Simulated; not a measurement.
**TaAl2O4: one candidate of a structure search**

Aim: relax a trial structure of TaAl2O4 and see where it ends.

Computed with an electronic-structure code (DFT PBE, scalar-relativistic, plane waves, PAW, unless a step's input says otherwise).

## (1) The structure to begin with

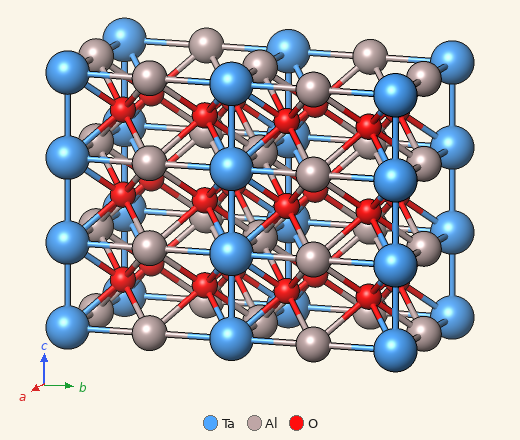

Start, viewed slightly off an axis; tantalum blue, aluminium light grey, oxygen red. 1×2×3 cells are drawn. Atoms on the faces are drawn again on the opposite ones.

Coordinates:

```
Ta Al O
1.0
     5.16779    0.00000    0.00000
     0.00000    5.16779    0.00000
     0.00000    0.00000    2.58390
Ta Al O
1 2 4
Cartesian
  0.0000 0.0000 0.0000
  0.0000 2.5839 0.0000
  2.5839 0.0000 0.0000
  1.2919 3.8758 1.2919
  1.2919 1.2919 1.2919
  3.8758 3.8758 1.2919
  3.8758 1.2919 1.2919
```

A structure generator made this guess: ordered mixture with vacancies on the cation sites of caesium chloride (P4/mmm, No. 123). Its size is a rough estimate.

## (2) Probe: one point on a coarse mesh

input.yaml reads:

```yaml
crystal:
  lattice:
    - [5.16779469, 0.0, 0.0]
    - [0.0, 5.16779469, 0.0]
    - [0.0, 0.0, 2.58389734]
  atoms:
    - { symbol: Ta, position: [0.0, 0.0, 0.0] }
    - { symbol: Al, position: [0.0, 0.5, 0.0] }
    - { symbol: Al, position: [0.5, 0.0, 0.0] }
    - { symbol: O, position: [0.25, 0.75, 0.5] }
    - { symbol: O, position: [0.25, 0.25, 0.5] }
    - { symbol: O, position: [0.75, 0.75, 0.5] }
    - { symbol: O, position: [0.75, 0.25, 0.5] }
basis:
  ecutwfc: 420
kpoints:
  mp_grid: { grid: [4, 4, 6] }
hamiltonian:
  xc: pbe
scf:
  occupations: { method: gaussian, width: 0.1 }
  lower_state_search: "off"
output:
  forces: true
  stress: true
  eigenvalues: true
```

Launch:

```bash
dft run input.yaml --threads 1 --pin off --max-ram 2048MiB --backend cpu --events-out ev --progress --plain --runs-dir out
```

The program printed, cut to the lines that bear on the results:

```text
Warning: RAYON_NUM_THREADS=1 ignored (pool sized by the plan → 1); use --threads N
[...]
Pseudopotentials: kind: paw
Pseudopotential: Ta, paw, valence charge 13, recommended cutoff 420 eV (normal), Ta.paw
Pseudopotential: Al, paw, valence charge 3, recommended cutoff 420 eV (normal), Al.paw
Pseudopotential: O, paw, valence charge 6, recommended cutoff 420 eV (normal), O.paw
Functional definition: PBE
[...]
Crystal: 7 atoms, lattice volume = 69.006 Å³
Basis set: ecut = 420 eV, 1369 PW (Γ), exchange–correlation on 72×72×36 points (8 copies of the dense FFT grid, shifted against one another)
Bands: 29, of which v1, the nominal top of the filled ones, is band 22 counted from 1 (21 counted from 0)
Symmetry: 16 space group operations
[...]
E sigma→0 (E₀):  -13276.746108 eV
Entropy (-TS):   -0.006824 eV (-0.975 meV/atom)
Fermi energy:    13.684841 eV
[...]
--- Forces (eV/Å), atoms counted from 1 ---
  atom   1  Ta     0.00000000     0.00000000     0.00000000
  atom   2  Al    -0.00000000     0.00000000     0.00000000
  atom   3  Al    -0.00000000     0.00000000     0.00000000
  atom   4  O     -0.97827636     0.97827636     0.00000000
  atom   5  O     -0.97827636    -0.97827636     0.00000000
  atom   6  O      0.97827636     0.97827636     0.00000000
  atom   7  O      0.97827636    -0.97827636     0.00000000
[...]
--- Stress (GPa, compression-positive) ---
        1.878047       0.000000       0.000000
        0.000000       1.878047       0.000000
        0.000000       0.000000      24.127296
  P = ⅓ Tr σ = 9.2945 GPa (92.945 kbar)
--- Band table (eV; the first three rows and the last of 24) ---
[... band rows left out ...]
[...]
```

It took 3.1 s on 1 thread of Arm Neoverse V1, shared host; peak memory 0.33 GiB.

From the probe: pressure 9.3 GPa, largest force 1.38 eV/Å, gap on this mesh none (metal). A cheap, loose relaxation comes first.

## (3) Spin check on a coarse mesh

input.yaml: that of step 2 with these lines changed.

```diff
@@ -6,3 +6,3 @@
   atoms:
-    - { symbol: Ta, position: [0.0, 0.0, 0.0] }
+    - { symbol: Ta, position: [0.0, 0.0, 0.0], spin: 1.0 }
     - { symbol: Al, position: [0.0, 0.5, 0.0] }
@@ -26 +26,4 @@
   eigenvalues: true
+  populations: true
+magnetization:
+  spin_polarized: true
```

Launch:

```bash
dft run input.yaml --threads 1 --pin off --max-ram 2048MiB --backend cpu --events-out ev --progress --plain --runs-dir out
```

The program printed, cut to the lines that bear on the results:

```text
[...]
SCF converged after 16 iterations
Magnetization: -0.0000 μB (21.5000 up, 21.5000 down)
Absolute magnetization: 0.0000 μB (∫|ρ↑−ρ↓|, with the PAW one-centre terms)
Spin contamination: 0.0000 ħ² per cell (⟨S²⟩ above its minimum at these occupations)
[...]
Free energy (F): -13276.749520 eV
[...]
E sigma→0 (E₀):  -13276.746108 eV
Entropy (-TS):   -0.006824 eV (-0.975 meV/atom)
Fermi energy:    13.684846 eV
[...]
        0.000000       0.000000      24.127523
  P = ⅓ Tr σ = 9.2944 GPa (92.944 kbar)
--- Band table (eV; the first three rows and the last of 48) ---
[...]
--- Löwdin populations: 7 sites ---
  site symbol       q [e]    m [muB]
     0     Ta     12.2158    -0.0000
     1     Al      1.9852    -0.0000
     2     Al      1.9852    -0.0000
     3      O      6.6211    -0.0000
     4      O      6.6211    -0.0000
     5      O      6.6211    -0.0000
     6      O      6.6211    -0.0000
  spilling = 0.007659 (of n_electrons = 43.000000)
```

Wall time 13 s (1 thread of Arm Neoverse V1, shared host); peak memory 0.37 GiB.

Per atom:

```csv
atom,Löwdin electrons
Ta1,12.22
Al2,1.99
Al3,1.99
O4,6.62
O5,6.62
O6,6.62
O7,6.62
```

The Löwdin counts miss 0.33 of the 43 electrons, which the atomic orbitals do not span, so they are no charges.

The same cell is solved with trial moments on Ta. The largest site moment that stays is 0.00 μB and the cell's total 0.00 μB. The workflow keeps spin only above 0.25 μB on a site, so the next run goes without spin.

[end of part 1 of 4]
